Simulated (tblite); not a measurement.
# Geometry relaxation, with input and output: C₄H₅Cl₂NO

C₄H₅Cl₂NO, SMILES N#CC[C@H](O)C(Cl)Cl, computed with GFN2-xTB geometry optimisation, gas phase (tblite 0.8.0).

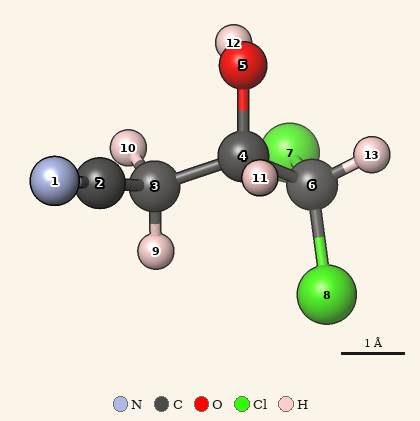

Fig. 1: The structure as given in the input (ball-and-stick view, seen at a tilt; atoms are numbered from 1 in the order of the input). Bond lengths as drawn: C–C 1.46 to 1.54 Å, C–Cl 1.78 Å, C–H 1.09 to 1.10 Å, C–N 1.17 Å, C–O 1.46 Å and H–O 0.98 Å.

## Input
```
{"job": {"xc": "GFN2-xTB", "basis": "xTB", "kind": "relax"}, "charge": 0, "multiplicity": 1}
N      3.360800    -0.443100     0.122700
C      2.213500    -0.521600    -0.116500
C      0.796900    -0.639400    -0.427000
C     -0.027000     0.420100     0.334000
O     -0.173200    -0.007200     1.722000
C     -1.421500     0.707100    -0.261700
Cl    -2.397900    -0.778900    -0.383700
Cl    -1.296000     1.485400    -1.853600
H      0.681600    -0.510400    -1.510600
H      0.446100    -1.648900    -0.174100
H      0.527100     1.356400     0.379000
H     -0.739100    -0.805600     1.743900
H     -1.975600     1.386500     0.407900
```

The first line tells a small driver script what to run in tblite; the rest is the geometry in Å.

Launch command:
```bash
OMP_NUM_THREADS=1 python <driver script> task.json out
```

## The program's output
```
step      E/eV     max force
  0    -738.79729    3.914
  1    -738.50257   13.111
  2    -738.92329    1.048
  3    -738.93289    0.437
  4    -738.94192    0.465
  5    -738.94566    0.376
  6    -738.94963    0.131
  7    -738.95181    0.125
  8    -738.95401    0.196
  9    -738.95565    0.143
 10    -738.95735    0.137
 11    -738.95899    0.118
 12    -738.96049    0.144
 13    -738.96157    0.103
 14    -738.96231    0.079
 15    -738.96286    0.072
 16    -738.96334    0.088
 17    -738.96380    0.076
 18    -738.96422    0.058
 19    -738.96454    0.054
 20    -738.96474    0.046
 21    -738.96489    0.038
 22    -738.96489    0.038
 23    -738.96495    0.057
 24    -738.96509    0.056
 25    -738.96518    0.028
 26    -738.96537    0.080
 27    -738.96554    0.097
 28    -738.96570    0.062
 29    -738.96583    0.033
 30    -738.96598    0.062
 31    -738.96616    0.089
 32    -738.96635    0.074
 33    -738.96653    0.035
 34    -738.96669    0.041
 35    -738.96685    0.071
 36    -738.96701    0.065
 37    -738.96719    0.042
 38    -738.96739    0.046
 39    -738.96761    0.084
 40    -738.96786    0.105
 41    -738.96813    0.086
 42    -738.96847    0.047
 43    -738.96886    0.078
 44    -738.96929    0.120
 45    -738.96970    0.119
 46    -738.96998    0.062
 47    -738.97015    0.032
 48    -738.97031    0.060
 49    -738.97056    0.104
 50    -738.97089    0.114
 51    -738.97124    0.077
 52    -738.97151    0.041
 53    -738.97172    0.051
 54    -738.97200    0.143
 55    -738.97236    0.093
 56    -738.97277    0.068
 57    -738.97308    0.056
 58    -738.97326    0.056
 59    -738.97344    0.036
 60    -738.97353    0.026
 61    -738.97358    0.015
 62    -738.97360    0.023
 63    -738.97363    0.015
 64    -738.97366    0.013
 65    -738.97367    0.010
 66    -738.97368    0.011
 67    -738.97369    0.009
 68    -738.97370    0.008
 69    -738.97371    0.010
 70    -738.97371    0.009
 71    -738.97372    0.006
 72    -738.97372    0.005
 73    -738.97373    0.007
 74    -738.97373    0.006
 75    -738.97373    0.004
 76    -738.97373    0.004
```

## Trajectory as extended XYZ (Å, eV, eV/Å), 12 frames, from step=0 to step=76
```
13
Properties=species:S:1:pos:R:3:forces:R:3 step=0 energy=-738.79729
N     3.3608   -0.4431    0.1227   -3.8250  -0.2240  -0.8010
C     2.2135   -0.5216   -0.1165    3.2150   0.1050   0.7400
C     0.7969   -0.6394   -0.4270    0.1740   0.1140  -0.2420
C    -0.0270    0.4201    0.3340   -0.2120  -0.9320   1.4740
O    -0.1732   -0.0072    1.7220   -0.2900   0.2980  -1.4940
C    -1.4215    0.7071   -0.2617    0.1520   0.0930   0.3470
Cl   -2.3979   -0.7789   -0.3837    0.1100  -0.0470  -0.0120
Cl   -1.2960    1.4854   -1.8536    0.0450  -0.0740   0.0480
H     0.6816   -0.5104   -1.5106   -0.0020   0.0820   0.0910
H     0.4461   -1.6489   -0.1741    0.0930   0.1590   0.0400
H     0.5271    1.3564    0.3790    0.0190   0.1320   0.0720
H    -0.7391   -0.8056    1.7439    0.3300   0.4440  -0.0720
H    -1.9756    1.3865    0.4079    0.1920  -0.1480  -0.1910
13
Properties=species:S:1:pos:R:3:forces:R:3 step=6 energy=-738.94963
N     3.3097   -0.4426    0.1147    0.1010   0.0030   0.0440
C     2.1962   -0.5325   -0.1179   -0.0570   0.0220  -0.0340
C     0.7941   -0.6361   -0.4349   -0.0640  -0.0130  -0.0080
C    -0.0232    0.3983    0.3610   -0.0520   0.0790   0.0670
O    -0.1917    0.0217    1.6921   -0.0080  -0.0020   0.0590
C    -1.4029    0.6981   -0.2504   -0.0590   0.0030  -0.0480
Cl   -2.3815   -0.7869   -0.3826    0.0620  -0.0860   0.0180
Cl   -1.2821    1.4712   -1.8406    0.0880  -0.0270  -0.0580
H     0.6786   -0.4902   -1.5096   -0.0750   0.0730  -0.0460
H     0.4588   -1.6410   -0.1739   -0.0780  -0.0990  -0.0360
H     0.5197    1.3475    0.3944    0.0830   0.0840  -0.0010
H    -0.7223   -0.7864    1.7294    0.0070  -0.0180   0.0120
H    -1.9578    1.3795    0.4005    0.0500  -0.0210   0.0300
13
Properties=species:S:1:pos:R:3:forces:R:3 step=13 energy=-738.96157
N     3.2918   -0.4430    0.1211    0.1020   0.0040   0.0110
C     2.1818   -0.5341   -0.1275   -0.0760  -0.0470  -0.0040
C     0.7777   -0.6328   -0.4358   -0.0240   0.0250  -0.0240
C    -0.0195    0.4082    0.3741   -0.0370  -0.0030   0.0130
O    -0.2004    0.0344    1.7035    0.0440  -0.0060   0.0500
C    -1.3939    0.6953   -0.2532   -0.0020  -0.0130  -0.0030
Cl   -2.3393   -0.8168   -0.3751    0.0270   0.0440  -0.0030
Cl   -1.2420    1.4456   -1.8542   -0.0190  -0.0310   0.0470
H     0.6394   -0.4540   -1.5036    0.0170   0.0290  -0.0460
H     0.4300   -1.6433   -0.2030   -0.0170   0.0200   0.0150
H     0.5342    1.3553    0.4007   -0.0030  -0.0220   0.0250
H    -0.7117   -0.7870    1.7357    0.0140   0.0110   0.0110
H    -1.9525    1.3727    0.3995   -0.0260  -0.0120  -0.0890
13
Properties=species:S:1:pos:R:3:forces:R:3 step=20 energy=-738.96474
N     3.2881   -0.4507    0.1188    0.0380  -0.0250   0.0020
C     2.1775   -0.5431   -0.1288   -0.0350  -0.0010  -0.0070
C     0.7726   -0.6263   -0.4402   -0.0050   0.0190   0.0130
C    -0.0184    0.4111    0.3835   -0.0200   0.0010  -0.0240
O    -0.1869    0.0326    1.7132   -0.0020   0.0080  -0.0100
C    -1.3922    0.6913   -0.2515   -0.0030   0.0070  -0.0090
Cl   -2.3264   -0.8253   -0.3740    0.0000   0.0110   0.0090
Cl   -1.2329    1.4311   -1.8564    0.0050  -0.0180   0.0060
H     0.6379   -0.4326   -1.5078    0.0200   0.0010   0.0250
H     0.4116   -1.6335   -0.2127    0.0070   0.0130  -0.0230
H     0.5377    1.3563    0.4134   -0.0220   0.0000   0.0030
H    -0.7031   -0.7852    1.7497    0.0120   0.0000   0.0050
H    -1.9699    1.3747    0.3752    0.0060  -0.0160   0.0100
13
Properties=species:S:1:pos:R:3:forces:R:3 step=27 energy=-738.96554
N     3.2909   -0.4616    0.1168   -0.0580  -0.0200  -0.0080
C     2.1776   -0.5434   -0.1259    0.0960  -0.0070   0.0150
C     0.7740   -0.6224   -0.4389   -0.0240   0.0070  -0.0060
C    -0.0207    0.4121    0.3825   -0.0170   0.0100   0.0000
O    -0.1894    0.0361    1.7127    0.0060  -0.0010   0.0090
C    -1.3939    0.6907   -0.2521   -0.0090  -0.0020  -0.0050
Cl   -2.3284   -0.8248   -0.3713   -0.0090  -0.0090   0.0020
Cl   -1.2317    1.4264   -1.8584   -0.0110  -0.0070   0.0110
H     0.6439   -0.4282   -1.5062    0.0130   0.0220  -0.0040
H     0.4117   -1.6303   -0.2192   -0.0030  -0.0080   0.0020
H     0.5304    1.3593    0.4127    0.0060   0.0180   0.0000
H    -0.6985   -0.7859    1.7514    0.0060  -0.0040   0.0010
H    -1.9703    1.3724    0.3781    0.0040   0.0010  -0.0160
13
Properties=species:S:1:pos:R:3:forces:R:3 step=34 energy=-738.96669
N     3.2981   -0.4944    0.1194   -0.0350  -0.0110   0.0040
C     2.1829   -0.5529   -0.1204    0.0270   0.0120   0.0280
C     0.7782   -0.6126   -0.4380   -0.0050   0.0070  -0.0070
C    -0.0243    0.4175    0.3826    0.0060  -0.0110  -0.0050
O    -0.1906    0.0429    1.7138    0.0150  -0.0020  -0.0020
C    -1.4008    0.6849   -0.2525    0.0120   0.0100   0.0060
Cl   -2.3384   -0.8303   -0.3644    0.0270   0.0080   0.0120
Cl   -1.2418    1.4154   -1.8598   -0.0070  -0.0040  -0.0260
H     0.6625   -0.4035   -1.5046   -0.0130  -0.0040   0.0020
H     0.4106   -1.6219   -0.2303   -0.0150   0.0180  -0.0210
H     0.5178    1.3712    0.4096   -0.0010  -0.0170   0.0040
H    -0.6842   -0.7885    1.7537    0.0060   0.0050   0.0000
H    -1.9742    1.3726    0.3732   -0.0170  -0.0120   0.0060
13
Properties=species:S:1:pos:R:3:forces:R:3 step=41 energy=-738.96813
N     3.2981   -0.5427    0.1401   -0.0010   0.0160   0.0330
C     2.1829   -0.5636   -0.1044   -0.0720  -0.0280  -0.0370
C     0.7807   -0.5960   -0.4432    0.0080   0.0040  -0.0050
C    -0.0247    0.4276    0.3817    0.0170  -0.0110  -0.0110
O    -0.1787    0.0479    1.7134   -0.0200   0.0270  -0.0170
C    -1.4058    0.6832   -0.2531    0.0110  -0.0230   0.0220
Cl   -2.3298   -0.8416   -0.3453    0.0140  -0.0080   0.0060
Cl   -1.2630    1.3950   -1.8727    0.0070  -0.0090   0.0330
H     0.6797   -0.3677   -1.5075    0.0150   0.0000   0.0060
H     0.3944   -1.6038   -0.2605    0.0100   0.0230  -0.0110
H     0.5121    1.3842    0.4092   -0.0140  -0.0120  -0.0040
H    -0.6611   -0.7900    1.7580    0.0070   0.0130  -0.0180
H    -1.9892    1.3680    0.3666    0.0180   0.0080   0.0030
13
Properties=species:S:1:pos:R:3:forces:R:3 step=48 energy=-738.97031
N     3.2791   -0.6190    0.1968    0.0460   0.0110   0.0320
C     2.1731   -0.5933   -0.0844   -0.0590   0.0070  -0.0070
C     0.7822   -0.5685   -0.4608    0.0070  -0.0080   0.0090
C    -0.0225    0.4448    0.3760    0.0090   0.0040  -0.0110
O    -0.1655    0.0689    1.7092    0.0260  -0.0150  -0.0170
C    -1.4119    0.6721   -0.2474   -0.0080  -0.0070  -0.0080
Cl   -2.3076   -0.8711   -0.3042   -0.0280   0.0010   0.0040
Cl   -1.2938    1.3551   -1.8797   -0.0080   0.0160   0.0040
H     0.7169   -0.3019   -1.5190    0.0080   0.0050   0.0130
H     0.3637   -1.5698   -0.3237   -0.0020  -0.0150  -0.0100
H     0.4991    1.4086    0.4005    0.0100   0.0100  -0.0290
H    -0.6172   -0.7854    1.7547   -0.0090  -0.0040   0.0090
H    -1.9998    1.3601    0.3642    0.0080  -0.0050   0.0100
13
Properties=species:S:1:pos:R:3:forces:R:3 step=55 energy=-738.97236
N     3.2601   -0.6376    0.2551   -0.0630  -0.0100  -0.0080
C     2.1632   -0.6092   -0.0628    0.0880   0.0230   0.0210
C     0.7841   -0.5633   -0.4758    0.0100  -0.0290  -0.0340
C    -0.0175    0.4474    0.3615   -0.0230  -0.0120   0.0250
O    -0.1380    0.0733    1.6968    0.0010   0.0140   0.0520
C    -1.4162    0.6629   -0.2410   -0.0290   0.0280  -0.0300
Cl   -2.3136   -0.8800   -0.2795   -0.0010   0.0040  -0.0050
Cl   -1.3199    1.3470   -1.8747   -0.0210  -0.0020  -0.0050
H     0.7435   -0.2705   -1.5270    0.0270  -0.0130  -0.0400
H     0.3476   -1.5603   -0.3690    0.0010  -0.0150  -0.0020
H     0.4977    1.4158    0.3679    0.0010  -0.0120   0.0160
H    -0.5993   -0.7758    1.7535    0.0130   0.0130  -0.0080
H    -1.9960    1.3509    0.3773   -0.0040   0.0090   0.0170
13
Properties=species:S:1:pos:R:3:forces:R:3 step=62 energy=-738.97360
N     3.2434   -0.6736    0.3051   -0.0200  -0.0010  -0.0060
C     2.1574   -0.6219   -0.0444    0.0150  -0.0040   0.0170
C     0.7888   -0.5540   -0.4919    0.0080  -0.0060  -0.0070
C    -0.0177    0.4515    0.3513   -0.0010   0.0000  -0.0040
O    -0.1198    0.0844    1.6908   -0.0070  -0.0010  -0.0010
C    -1.4254    0.6590   -0.2364   -0.0010   0.0010  -0.0090
Cl   -2.3178   -0.8876   -0.2580    0.0050   0.0020   0.0060
Cl   -1.3544    1.3320   -1.8754   -0.0080   0.0060   0.0030
H     0.7824   -0.2425   -1.5393   -0.0100  -0.0010  -0.0010
H     0.3391   -1.5484   -0.4154    0.0080   0.0040   0.0040
H     0.4922    1.4224    0.3511   -0.0020   0.0060   0.0010
H    -0.5728   -0.7680    1.7567    0.0050  -0.0060   0.0000
H    -1.9998    1.3472    0.3879    0.0070   0.0000  -0.0030
13
Properties=species:S:1:pos:R:3:forces:R:3 step=69 energy=-738.97371
N     3.2408   -0.6793    0.3124   -0.0030  -0.0010   0.0000
C     2.1565   -0.6239   -0.0413    0.0090   0.0040   0.0030
C     0.7899   -0.5525   -0.4937   -0.0020  -0.0020   0.0000
C    -0.0177    0.4525    0.3493   -0.0010   0.0020  -0.0050
O    -0.1200    0.0857    1.6891   -0.0010   0.0000  -0.0050
C    -1.4259    0.6590   -0.2375   -0.0010  -0.0020   0.0050
Cl   -2.3164   -0.8888   -0.2535    0.0010   0.0040  -0.0030
Cl   -1.3616    1.3328   -1.8761    0.0010  -0.0030   0.0020
H     0.7846   -0.2398   -1.5407   -0.0010   0.0000   0.0010
H     0.3401   -1.5468   -0.4191   -0.0040  -0.0020   0.0030
H     0.4907    1.4242    0.3492    0.0020   0.0020   0.0000
H    -0.5672   -0.7698    1.7558    0.0030  -0.0020  -0.0040
H    -1.9983    1.3473    0.3884   -0.0020   0.0000   0.0010
13
Properties=species:S:1:pos:R:3:forces:R:3 step=76 energy=-738.97373
N     3.2408   -0.6783    0.3135   -0.0010   0.0010   0.0000
C     2.1567   -0.6229   -0.0410    0.0010  -0.0010   0.0000
C     0.7898   -0.5531   -0.4935   -0.0030   0.0020   0.0010
C    -0.0176    0.4527    0.3485   -0.0020   0.0020   0.0000
O    -0.1205    0.0854    1.6880    0.0010  -0.0010   0.0000
C    -1.4262    0.6598   -0.2374    0.0000  -0.0020   0.0020
Cl   -2.3167   -0.8878   -0.2544    0.0000   0.0010   0.0000
Cl   -1.3625    1.3337   -1.8757    0.0010   0.0020  -0.0030
H     0.7835   -0.2421   -1.5409    0.0010  -0.0020   0.0000
H     0.3403   -1.5475   -0.4162   -0.0010   0.0010   0.0000
H     0.4914    1.4242    0.3488    0.0000   0.0010   0.0000
H    -0.5653   -0.7714    1.7531    0.0020  -0.0010   0.0010
H    -1.9982    1.3478    0.3893    0.0010  -0.0020  -0.0010
```

## Key numbers

```json
{"quantity": "outcome", "value": "converged"}
{"quantity": "total energy", "value": "−738.9737 eV"}
{"quantity": "hardware", "value": "1 CPU thread, shared host"}
{"quantity": "wall time", "value": "0.53 s"}
{"quantity": "peak memory", "value": "0.19 GiB"}
```

Hardware: one thread of Arm Neoverse V1. The machine was shared with other jobs.
